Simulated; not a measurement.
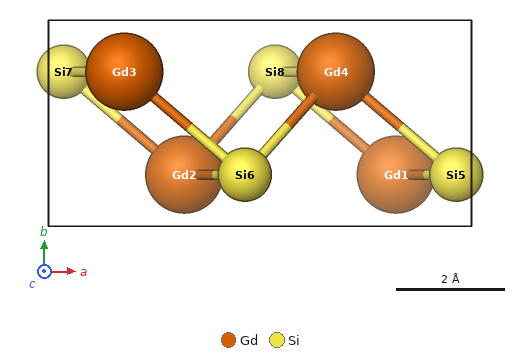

**Figure 1.** The structure as given in the input (ball-and-stick view of the cell of the calculation, along the c axis; atoms are numbered from 1 in the order of the input). An atom can appear more than once, as a periodic image. Near neighbours in the periodic cell (some may lie outside the picture): Gd has 7 Si at 2.95 to 3.13 Å; Si has 7 Gd at 2.95 to 3.13 Å and 2 Si at 2.46 Å.

Run report: GdSi, single-point calculation

GdSi (Pnma, 8 atoms in the cell), computed with DFT, PBEsol, dispersion d3bj, plane waves, PAW, spin-polarised.

The structure was built on a prototype by a generator; it need not be a known phase. Figures and captions count atoms from 1; the log counts them from 0 in places.

**Input file**
```yaml
crystal:
  lattice:
    - [7.8821127199, 0.0, 0.0]
    - [0.0, 3.837487955, 0.0]
    - [0.0, 0.0, 5.6933838068]
  atoms:
    - { symbol: Gd, position: [0.8207771897, 0.25, 0.1147640513], spin: 7.76 }
    - { symbol: Gd, position: [0.3207771897, 0.25, 0.3852359487], spin: 7.76 }
    - { symbol: Gd, position: [0.1792228103, 0.75, 0.8852359487], spin: 7.76 }
    - { symbol: Gd, position: [0.6792228103, 0.75, 0.6147640513], spin: 7.76 }
    - { symbol: Si, position: [-0.0358900562, 0.25, 0.6260660369], spin: 1.0 }
    - { symbol: Si, position: [0.4641099438, 0.25, 0.8739339631], spin: 1.0 }
    - { symbol: Si, position: [1.0358900562, 0.75, 0.3739339631], spin: 1.0 }
    - { symbol: Si, position: [0.5358900562, 0.75, 0.1260660369], spin: 1.0 }
basis:
  ecutwfc: 420
kpoints:
  mp_grid: { grid: [4, 8, 6] }
hamiltonian:
  xc: pbesol
  dispersion: d3bj
scf:
  occupations: { method: gaussian, width: 0.05 }
  lower_state_search: "off"
output:
  forces: true
  eigenvalues: true
  stress: true
magnetization:
  spin_polarized: true
```

Hardware: 8 threads of Arm Neoverse V2, 24 GiB of memory available, shared host.

Run as:
```bash
dft run input.yaml --threads 8 --pin off --max-ram 14336MiB --backend cpu --events-out ev --progress --plain --runs-dir out
```

**Output**
```
Engine: dft, aarch64-unknown-linux-gnu
Pseudopotentials: kind: paw
Pseudopotential: Gd, paw, valence charge 18, recommended cutoff 420 eV (normal), Gd.paw
Pseudopotential: Si, paw, valence charge 4, recommended cutoff 420 eV (normal), Si.paw
Functional definition: PBEsol
  exchange = pbesol_x
  correlation = pbesol_c
Crystal: 8 atoms, lattice volume = 172.211 Å³
Basis set: ecut = 420 eV, 3397 PW (Γ), exchange–correlation on 108×54×80 points (8 copies of the dense FFT grid, shifted against one another)
Bands: 74, of which v1, the nominal top of the filled ones, is band 44 counted from 1 (43 counted from 0)
Symmetry: 8 space group operations
Space group: Pnma (ITA 62), of the structure as read, at distance tolerance 5.6e-5 Å
Magnetic group: BNS 62.441 (UNI 539), of the structure as read, at distance tolerance 5.6e-5 Å
k-points: 60 of 192
Non-local potential: Gd, projectors of the file, l = 0: 3, l = 1: 2, l = 2: 2, l = 3: 3
Non-local potential: Si, projectors of the file, l = 0: 2, l = 1: 2, l = 2: 2
PAW form: soft (Blöchl's): semilocal exchange-correlation on the pseudo side does not see the compensation charge
PAW frozen core: Gd, regenerated for the run's functional, and the local potential with it (the file was generated under x = pbe(κ = 0.804, μ = 0.2195149727645171), c = pbe(β = 0.06672455060314922))
PAW frozen core: Si, regenerated for the run's functional, and the local potential with it (the file was generated under x = pbe(κ = 0.804, μ = 0.2195149727645171), c = pbe(β = 0.06672455060314922))
PAW one-centre angular grid: Gd, 590 points (default); XC on 64 Gauss nodes
PAW one-centre angular grid: Si, 110 points (default); XC on 64 Gauss nodes
Initial density: superposition of atomic densities (chi_scale 0.1, normalization cell)
Starting moments: Σ|m| = 35.04 μB on 8 of 8 sites
Initial wavefunctions: pseudopotential atomic-orbital guess
Functional: x = pbesol(κ = 0.804, μ = 0.12345679012345678), c = pbesol(β = 0.046)
SCF iter   1: F=—  HF=-39398.759080 eV  |F-HF|=—  |Δ(HF+E_count)|=         —  Δρ=2.41e-1 (↑1.75e-1 ↓2.41e-1)  dr2=1.03e1  dr2_m=6.77e1  M=31.574 μB ∫|m|=31.581 μB  β_m=0.30  ethr=3.10e-3  ⟨swp⟩=6.4  Hψ=38622  notcnv=0  defer=5
preconditioner: auto → Kerker (q_TF=auto, 2.439 Å⁻¹)  [metal: Δε(μ)=0.005 eV  Ē_g=10.701 eV  σ=0.050 eV  W_gap=0.05  n_scr=44 (ndim 8)  ℏωp=25.3 eV  f_vac=0.000  D(μ)=3.90/eV (n_scr^D=24)]
spin=Collinear: Kerker preconditioning applied to the charge; magnetization (m = ρ↑ − ρ↓) channel mixes plain (no charge-response kernel on spin).
SCF iter   2: F=—  HF=-39402.644510 eV  |F-HF|=—  |Δ(HF+E_count)|=    3.89e0  Δρ=1.60e-1 (↑1.45e-1 ↓1.60e-1)  dr2=1.57e0  dr2_m=3.65e1  M=30.788 μB ∫|m|=30.815 μB  β_m=0.30  ethr=3.10e-3  ⟨swp⟩=3.4  Hψ=20443  notcnv=0  defer=1082
SCF iter   3: F=—  HF=-39405.509212 eV  |F-HF|=—  |Δ(HF+E_count)|=    2.86e0  Δρ=1.17e-1 (↑1.03e-1 ↓1.17e-1)  dr2=9.83e-1  dr2_m=1.90e1  M=30.564 μB ∫|m|=30.631 μB  β_m=0.30  ethr=1.78e-3  ⟨swp⟩=2.3  Hψ=14206  notcnv=0  defer=1082
SCF iter   4: F=—  HF=-39406.839615 eV  |F-HF|=—  |Δ(HF+E_count)|=    1.33e0  Δρ=8.29e-2 (↑8.29e-2 ↓7.65e-2)  dr2=6.67e-2  dr2_m=1.00e1  M=30.301 μB ∫|m|=30.405 μB  β_m=0.30  ethr=1.12e-3  ⟨swp⟩=3.2  Hψ=17033  notcnv=0  defer=1089
SCF iter   5: F=—  HF=-39407.687370 eV  |F-HF|=—  |Δ(HF+E_count)|=   8.48e-1  Δρ=5.93e-2 (↑5.93e-2 ↓5.71e-2)  dr2=9.43e-3  dr2_m=5.35e0  M=30.183 μB ∫|m|=30.326 μB  β_m=0.30  ethr=7.58e-5  ⟨swp⟩=2.6  Hψ=19537  notcnv=0  defer=1134
SCF iter   6: F=—  HF=-39408.138154 eV  |F-HF|=—  |Δ(HF+E_count)|=   4.51e-1  Δρ=4.23e-2 (↑4.23e-2 ↓4.12e-2)  dr2=1.57e-3  dr2_m=2.75e0  M=30.026 μB ∫|m|=30.198 μB  β_m=0.30  ethr=1.07e-5  ⟨swp⟩=2.5  Hψ=16886  notcnv=0  defer=1134
SCF iter   7: F=—  HF=-39408.373513 eV  |F-HF|=—  |Δ(HF+E_count)|=   2.35e-1  Δρ=3.06e-2 (↑3.01e-2 ↓3.06e-2)  dr2=2.58e-3  dr2_m=1.45e0  M=29.926 μB ∫|m|=30.123 μB  β_m=0.30  ethr=1.78e-6  ⟨swp⟩=2.2  Hψ=15341  notcnv=0  defer=1134
Mixer restart at iter 7: flushing history
spin-set hold released at iteration 7 (site moments contracting): the magnetisation degrees of freedom join the quasi-Newton model from the next iteration; the mixer history was flushed
SCF iter   8: F=—  HF=-39408.503840 eV  |F-HF|=—  |Δ(HF+E_count)|=   1.30e-1  Δρ=2.22e-2 (↑2.16e-2 ↓2.22e-2)  dr2=3.31e-3  dr2_m=7.59e-1  M=29.817 μB ∫|m|=30.037 μB  β_m=0.65  ethr=1.78e-6  ⟨swp⟩=2.0  Hψ=15657  notcnv=0  defer=1134
SCF iter   9: F=—  HF=-39408.673568 eV  |F-HF|=—  |Δ(HF+E_count)|=   1.70e-1  Δρ=1.35e-3 (↑1.35e-3 ↓1.26e-3)  dr2=5.53e-3  dr2_m=1.88e-3  M=29.312 μB ∫|m|=29.641 μB  β_m=0.79  ethr=1.78e-6  ⟨swp⟩=3.1  Hψ=19705  notcnv=0  defer=1134
SCF iter  10: F=—  HF=-39408.679057 eV  |F-HF|=—  |Δ(HF+E_count)|=   5.49e-3  Δρ=8.52e-4 (↑7.44e-4 ↓8.52e-4)  dr2=1.57e-3  dr2_m=6.72e-4  M=29.194 μB ∫|m|=29.524 μB  β_m=0.88  ethr=1.78e-6  ⟨swp⟩=2.2  Hψ=14853  notcnv=0  defer=1134
SCF iter  11: F=—  HF=-39408.681571 eV  |F-HF|=—  |Δ(HF+E_count)|=   2.51e-3  Δρ=6.59e-4 (↑4.50e-4 ↓6.59e-4)  dr2=1.89e-3  dr2_m=1.69e-4  M=29.142 μB ∫|m|=29.471 μB  β_m=0.78  ethr=1.78e-6  ⟨swp⟩=2.1  Hψ=15121  notcnv=0  defer=1136
SCF iter  12: F=—  HF=-39408.681954 eV  |F-HF|=—  |Δ(HF+E_count)|=   3.83e-4  Δρ=1.99e-4 (↑1.71e-4 ↓1.99e-4)  dr2=1.90e-4  dr2_m=1.32e-5  M=29.067 μB ∫|m|=29.392 μB  β_m=0.89  ethr=1.78e-6  ⟨swp⟩=2.5  Hψ=15346  notcnv=0  defer=1140
SCF iter  13: F=—  HF=-39408.681999 eV  |F-HF|=—  |Δ(HF+E_count)|=   4.56e-5  Δρ=3.60e-5 (↑2.14e-5 ↓3.60e-5)  dr2=6.21e-6  dr2_m=5.26e-7  M=29.052 μB ∫|m|=29.374 μB  β_m=0.94  ethr=2.16e-7  ⟨swp⟩=2.5  Hψ=12536  notcnv=0  defer=1140
SCF iter  14: F=—  HF=-39408.682009 eV  |F-HF|=—  |Δ(HF+E_count)|=   9.37e-6  Δρ=1.25e-5 (↑1.25e-5 ↓1.25e-5)  dr2=2.15e-7  dr2_m=2.05e-7  M=29.045 μB ∫|m|=29.367 μB  β_m=0.97  ethr=7.06e-9  ⟨swp⟩=2.4  Hψ=13635  notcnv=0  defer=1140
SCF iter  15: F=-39408.682010 eV  HF=-39408.682010 eV  |F-HF|=8.97e-9  |Δ(HF+E_count)|=   7.75e-7  Δρ=2.57e-6 (↑2.57e-6 ↓2.57e-6)  dr2=1.26e-8  dr2_m=8.26e-9  M=29.047 μB ∫|m|=29.368 μB  ethr=1.14e-10  ⟨swp⟩=13.6  Hψ=48734  notcnv=0
SCF 1 converged in 15 iterations: F = -39408.682010 eV  dr2 = 1.26e-8
  greatest PAW one-centre occupation: 0.998 electrons in one spin orbital (limit 2), on the Gd atom at site 3 (counted from 0), in its partial waves of l = 0
```

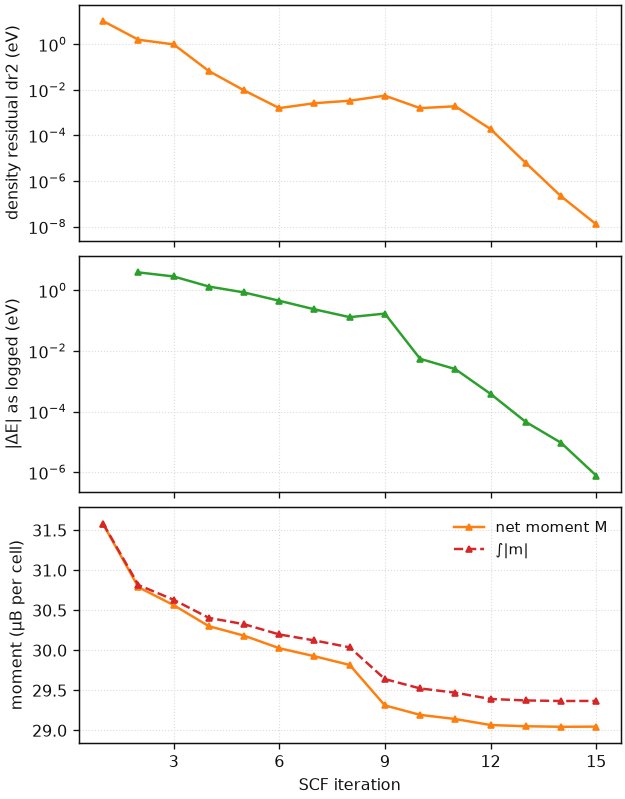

**Figure 2.** Convergence of the self-consistent field: density residual dr2, size of the energy change and magnetic moment against the SCF iteration. The residual falls almost steadily, with no more than small rises. The net moment goes from 31.6 to 29.0 μB per cell.

```
SCF converged after 15 iterations
Magnetization: 29.0471 μB (58.5236 up, 29.4764 down)
Absolute magnetization: 29.3687 μB (∫|ρ↑−ρ↓|, with the PAW one-centre terms)
Spin contamination: 0.0776 ħ² per cell (⟨S²⟩ above its minimum at these occupations)
Per-site moments (μB) at R_I (Å): [(7.040827439749901, 1.2186596981330342), (7.040827439749907, 1.2186596981330342), (7.040827439749901, 1.2186596981330342), (7.040827439749906, 1.2186596981330342), (-0.033020616739177534, 1.0156467479595925), (-0.03302061673917763, 1.0156467479595923), (-0.033020616739179116, 1.0156467479595925), (-0.0330206167391783, 1.0156467479595923)]
Free energy (F): -39408.682010 eV
Harris-Foulkes:  -39408.682010 eV  (|F-HF|=8.97e-9)
Internal energy: -39408.674795 eV  (E = F + TS)
E sigma→0 (E₀):  -39408.678402 eV
Entropy (-TS):   -0.007215 eV (-0.902 meV/atom)
Fermi energy:    12.640809 eV
--- Per-component energies (eV) ---
  E_band       = 42.215535
  E_kinetic    = 1789.832968
  E_local      = -8681.050914  (includes V_loc(G=0)·N_el)
  E_nonlocal   = 1262.780882
  E_hartree    = 3653.387126
  E_xc         = -1154.112852
  E_vxc        = -1208.488101  (∫ρ·V_xc dr)
  E_paw        = -27379.263243  (= ΣΔE_a)
  E_vpaw       = -427.633388  (= ΣTr[D̂ρ^β])
  E_aug_tail   = 0.000026  (compensation charges beyond the density's cutoff)
  E_ewald      = -8899.190069
  E_disp       = -3.829645  (pairwise vdW)
  E_core_change = 2.770926  (= ΣΔE_core)
  E_smearing   = -0.007215  (= −TS)
  E_closure    = 0.000000  (closes the sum)
  Σ components = -39408.682010   (vs F -39408.682010, Δ=0.00e0)
--- Forces (eV/Å), atoms counted from 1 ---
  atom   1  Gd     0.00266306     0.00000000    -0.00143991
  atom   2  Gd     0.00266306     0.00000000     0.00143991
  atom   3  Gd    -0.00266306     0.00000000     0.00143991
  atom   4  Gd    -0.00266306     0.00000000    -0.00143991
  atom   5  Si    -0.00068238     0.00000000     0.00412262
  atom   6  Si    -0.00068238     0.00000000    -0.00412262
  atom   7  Si     0.00068238     0.00000000    -0.00412262
  atom   8  Si     0.00068238     0.00000000     0.00412262
  max |Σ_I F_I| component: 3.47e-18 eV/Å
--- Stress (GPa, compression-positive) ---
       -3.676918       0.000000       0.000000
        0.000000      -3.687600       0.000000
        0.000000       0.000000      -3.667636
  P = ⅓ Tr σ = -3.6774 GPa (-36.774 kbar)
--- Band table (eV; the first three rows and the last of 120) ---
  k-point 0 ↑: bands = ["-32.0480", "-32.0271", "-32.0024", "-31.9870", "-9.7557", "-9.7550", "-9.6928", "-9.5806", "-9.4873", "-9.4620", "-9.3841", "-9.3836", "-9.2911", "-9.2845", "-9.2610", "-9.2310", "2.1813", "3.2160", "6.8251", "7.1829", "7.9796", "8.2870", "8.3137", "8.3183", "8.3234", "8.3314", "8.3329", "8.3424", "8.3438", "8.3487", "8.3516", "8.3527", "8.3563", "8.3565", "8.3670", "8.3699", "8.3734", "8.3795", "8.3814", "8.3885", "8.3932", "8.4028", "8.4068", "8.4201", "8.4208", "8.4276", "8.4348", "8.4453", "8.6140", "9.5300", "9.8395", "10.1608", "10.6689", "11.2410", "11.2511", "11.2612", "12.9126", "13.1362", "13.5674", "13.6607", "13.6644", "14.0069", "14.0945", "14.1383", "14.6290", "14.8770", "15.0838", "15.3747", "15.8706", "16.1221", "16.6387", "17.1439", "17.4412", "17.6400"]
  k-point 1 ↑: bands = ["-32.0450", "-32.0244", "-32.0054", "-31.9897", "-9.7878", "-9.7191", "-9.6396", "-9.6161", "-9.4798", "-9.4507", "-9.3793", "-9.3736", "-9.3184", "-9.3027", "-9.2683", "-9.2414", "2.2875", "3.1887", "6.8066", "7.1513", "7.9254", "8.2968", "8.3101", "8.3188", "8.3200", "8.3216", "8.3283", "8.3303", "8.3404", "8.3457", "8.3463", "8.3491", "8.3614", "8.3661", "8.3724", "8.3733", "8.3736", "8.3758", "8.3941", "8.3993", "8.4007", "8.4025", "8.4113", "8.4176", "8.4193", "8.4339", "8.4392", "8.4436", "8.4973", "9.6647", "9.9900", "10.1620", "10.7938", "11.0328", "11.0912", "11.5164", "12.5981", "13.3866", "13.4946", "13.6846", "13.7110", "13.7910", "13.8565", "14.3051", "14.5375", "14.9831", "15.0989", "15.5046", "15.6843", "16.0017", "16.5298", "16.6561", "17.2121", "17.8889"]
  k-point 2 ↑: bands = ["-32.0367", "-32.0171", "-32.0138", "-31.9970", "-9.7894", "-9.6855", "-9.6521", "-9.5483", "-9.4943", "-9.4197", "-9.3892", "-9.3649", "-9.3460", "-9.3343", "-9.2994", "-9.2697", "2.5574", "3.0845", "6.7476", "6.9128", "8.1404", "8.3014", "8.3030", "8.3062", "8.3132", "8.3137", "8.3180", "8.3304", "8.3377", "8.3417", "8.3499", "8.3512", "8.3589", "8.3600", "8.3770", "8.3837", "8.3862", "8.3930", "8.3943", "8.3966", "8.4118", "8.4121", "8.4161", "8.4183", "8.4208", "8.4261", "8.4375", "8.4397", "8.5380", "9.3938", "10.2246", "10.5104", "10.7476", "10.7746", "11.0906", "11.7517", "12.1093", "12.9674", "13.5130", "13.7618", "13.8212", "13.8829", "14.0141", "14.3789", "14.4942", "14.9644", "15.0928", "15.3797", "15.7617", "15.9581", "16.3725", "16.4017", "16.7668", "17.3602"]
  k-point 59 ↓: bands = ["-28.9159", "-28.9159", "-28.9159", "-28.9159", "-7.5675", "-7.5675", "-7.5675", "-7.5675", "-7.2316", "-7.2316", "-7.2316", "-7.2316", "-7.0249", "-7.0249", "-7.0249", "-7.0249", "4.9574", "4.9574", "4.9574", "4.9574", "9.4113", "9.4113", "9.4113", "9.4113", "11.0080", "11.0080", "11.0080", "11.0080", "12.5993", "12.5993", "12.5993", "12.5993", "13.3445", "13.3445", "13.3445", "13.3445", "13.4708", "13.4708", "13.4708", "13.4708", "13.4942", "13.4942", "13.4942", "13.4942", "13.6095", "13.6095", "13.6095", "13.6095", "13.6395", "13.6395", "13.6395", "13.6395", "13.6538", "13.6538", "13.6538", "13.6538", "13.6878", "13.6878", "13.6878", "13.6878", "15.6249", "15.6249", "15.6249", "15.6249", "16.9116", "16.9116", "16.9116", "16.9116", "18.3166", "18.3166", "18.3166", "18.3166", "18.7405", "18.7405"]
```

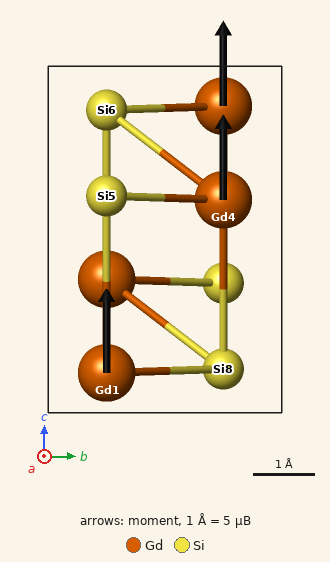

**Figure 3.** Magnetic moments of the sites as black arrows (ball-and-stick view of the cell of the calculation, along the a axis; atoms are numbered from 1 in the order of the input); small moments hardly show. The run is collinear, so the axis drawn is arbitrary. Site moments: all 4 Gd atoms (7.04 μB). They are counted near the atoms and needn't add up to the moment of the cell.

**Key numbers**

| quantity | value |
| --- | --- |
| outcome | converged |
| space group (tolerance 0.01 Å) | Pnma (62) |
| electrons treated | 88 |
| free energy | −39408.6820 eV |
| Fermi energy | 12.641 eV |
| gap on the k-point mesh | none (metallic) |
| net moment of the cell | 29.05 μB |
| integrated absolute moment | 29.37 μB |
| pressure | −3.68 GPa |
| largest force (length of the vector) | 0.004 eV/Å |
| wall time | 21 s (CPU time 2.6 min) |
| peak memory | 1.6 GiB |

**Notes**

Settings chosen away from the usual ones: hamiltonian.dispersion set to d3bj.
